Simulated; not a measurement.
# TiS₂: zone-centre modes as displacements

TiS₂ (space group Fm3̄m, No. 225), a = 5.994 Å. Drawn are two of the zone-centre modes. The arrows give direction and relative size of each atom's displacement. Modes computed with PBE by linear response (a plane-wave cutoff of 420 eV and 12 × 12 × 12 k-points), at the computed lattice constants.

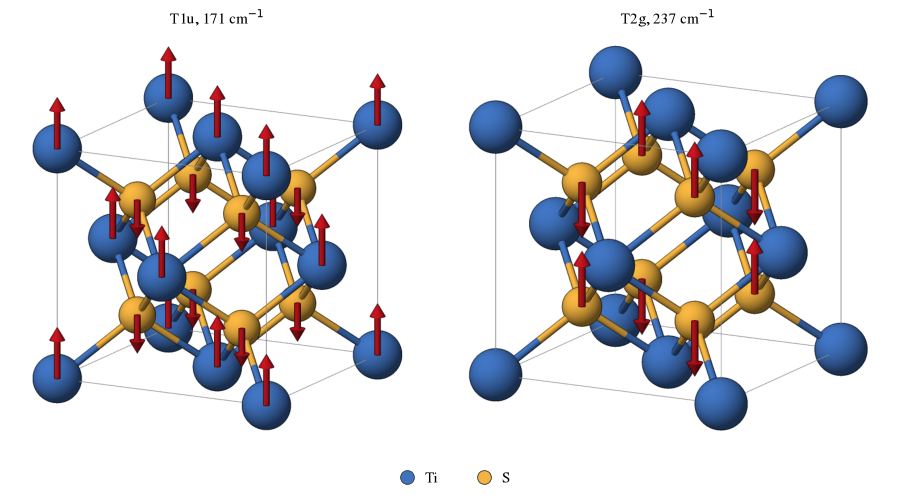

- The T1u mode at 171 cm⁻¹ is threefold, so the motion can also point elsewhere; in it Ti has 57 % of the kinetic energy.
- The T2g mode at 237 cm⁻¹ is threefold, so the motion can also point elsewhere; in it the Ti atom stays at rest and the S atoms move.

Away from the zone centre this structure has imaginary frequencies with PBE, so it isn't stable at this level.

The structure was drawn up for calculations; no measured crystal of this kind stands behind it.

Measured cost: 11 s on 4 threads of Arm Neoverse V1, shared host (DFPT phonons, PBE, TiS2, 3 atoms, k-mesh 12×12×12, cutoff 420 eV).
